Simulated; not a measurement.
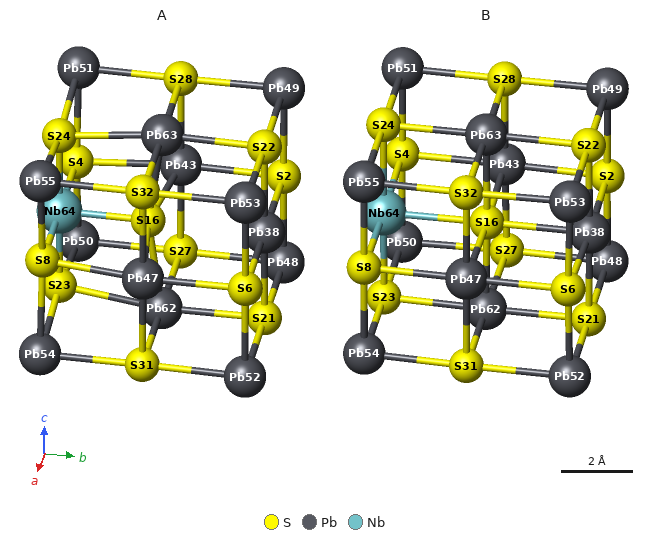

Two geometries of a defect cell of composition S$_{32}$Pb$_{31}$Nb (cell charge +2), drawn at one scale. One is the start of a relaxation, the other its converged end. A ball-and-stick model of the atoms within 5.8 Å of the atom that moves most (axes of the cell of the calculation (origin shifted)), seen from a free direction.

Computed with DFT, PBEsol, PAW, plane waves. (plane-wave cutoff 420 eV; k-point mesh 1 × 1 × 1; mesh shifted by (0.25, 0.25, 0.25); collinear spin; atoms relaxed in a fixed cell; force threshold 0.03 eV/Å; at most 80 steps)

> Which of the two is the end point?

Structure A is the relaxed one. The largest move is that of S16, 0.43 Å along −b. By element the largest moves are S 0.43 Å, Pb 0.06 Å, Nb 0.05 Å. The cell stays as it was. Among the contacts that change: S24–Nb64 2.999 → 2.558 Å, S16–Nb64 2.976 → 2.548 Å, S8–Nb64 2.947 → 2.547 Å, S4–Nb64 2.940 → 2.543 Å. Among the angles between lasting bonds that change: Pb62–S16–Pb63 178.7° → 164.5°, Pb43–S16–Pb47 178.2° → 164.5°, Pb43–S16–Nb64 89.0° → 97.7°. The energy falls by 2.657 eV per cell of the calculation in 5 accepted moves (6 points after the start). Largest force component: 1.7 eV/Å at the start, 0.011 eV/Å at the end. The line search rejected the trial step at point 5 of the run. Cost: 51 s on 1 × NVIDIA GB300 Max-Q with 8 threads of Arm Neoverse-V2, peak memory 2.6 GiB.

Limits of the set-up: the cell is charged, on a uniform background, and energies carry no finite-size correction.
